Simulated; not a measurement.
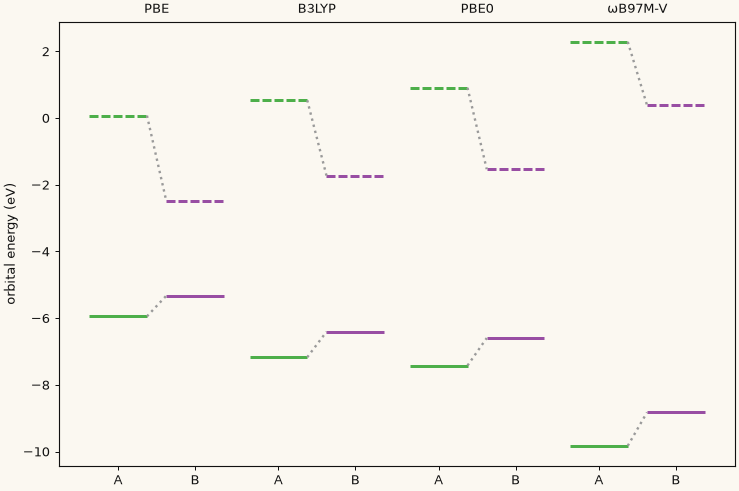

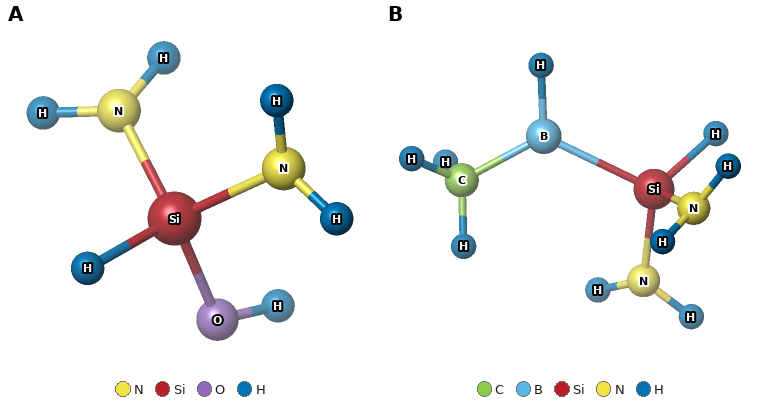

One change: A, SiN₂H₆O (SMILES N[SiH](N)O), becomes B, CH₉BN₂Si (SMILES CB[SiH](N)N). OH on Si is replaced by CH₄B (bound through B). HOMO (solid) and LUMO (dashed) computed in def2-TZVPP at PBE0-D4/def2-TZVP geometries, both minima by their frequencies, gas phase. Empty levels above zero depend strongly on the basis.

> What does the change do to HOMO and LUMO?

PBE: the HOMO rises by 0.62 eV, the LUMO falls by 2.55 eV, and the separation goes from 6.02 to 2.86 eV. B3LYP: the HOMO rises by 0.76 eV, the LUMO falls by 2.26 eV, and the separation goes from 7.71 to 4.68 eV. PBE0: the HOMO rises by 0.83 eV, the LUMO falls by 2.44 eV, and the separation goes from 8.33 to 5.06 eV. ωB97M-V: the HOMO rises by 1.00 eV, the LUMO falls by 1.90 eV, and the separation goes from 12.11 to 9.21 eV.

> Do the functionals agree on the effect?

They agree on the direction for both levels; the HOMO shift lies between 0.62 and 1.00 eV and the LUMO shift between −2.55 and −1.90 eV, while the separations themselves differ by up to 6.4 eV between functionals.

Known limits of this run: one conformer of each flexible molecule.
